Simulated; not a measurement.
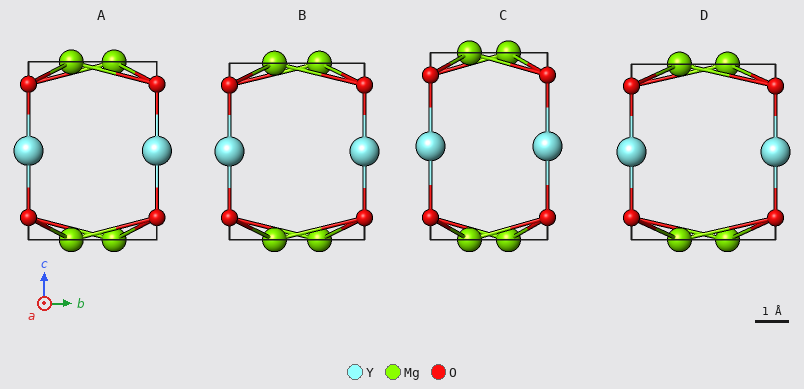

4 geometries from one relaxation of solid YMg2O2 (a generated structure, set up in P6/mmm) (coarse preliminary run), in shuffled order. A ball-and-stick model of the cell of the calculation, seen along the a axis.

These are results of an electronic-structure code, DFT PBE, scalar-relativistic, plane waves, PAW, not measurements. (plane-wave cutoff 420 eV; k-point mesh 6 × 6 × 4; occupations gaussian; smearing width 0.1 eV; no spin polarisation; cell and atoms relaxed; force threshold 0.04 eV/Å; at most 70 steps)

### Put them in the order of the run, from the start to the converged end.

C, A, B, D. They are steps 0, 2, 6, 12, at +430 meV per atom, +136 meV per atom, +35.0 meV per atom relative to the last. The energy falls by 430 meV per atom in 9 accepted moves (12 points after the start). Largest force component: 0.76 eV/Å at the start, 0.0043 eV/Å at the end. The pressure goes from 12.94 to 0.10 GPa. At 3 points the geometry stayed and the basis and grid were re-selected for the new cell (energy shift of 59.8 meV per atom at most each time). The largest moves relative to the cell, 0.032 Å, are those of O atoms. Mg and Y stay in place. Cell: a = b 4.174 → 5.140 Å (+23.1 %), c 5.777 → 5.429 Å (−6.0 %). Volume +42.5 %. Some distances before and after: Mg–Mg 2.410 → 2.968 Å, Mg–O 2.506 → 3.044 Å, O–Y 2.201 → 2.036 Å, O–O 1.376 → 1.357 Å. The space group stays P6/mmm (No. 191).

Run time: the PBE cell relaxation behind this (5 atoms in its input) took 41 s (wall time) on one thread of Arm Neoverse V2, with a peak memory of 0.39 GiB. The command was `dft run input.yaml --threads 1 --pin off --max-ram 2560MiB --backend cpu --events-out ev --progress --plain --runs-dir out`. The host was shared, so the time is rough. The program was a development build.
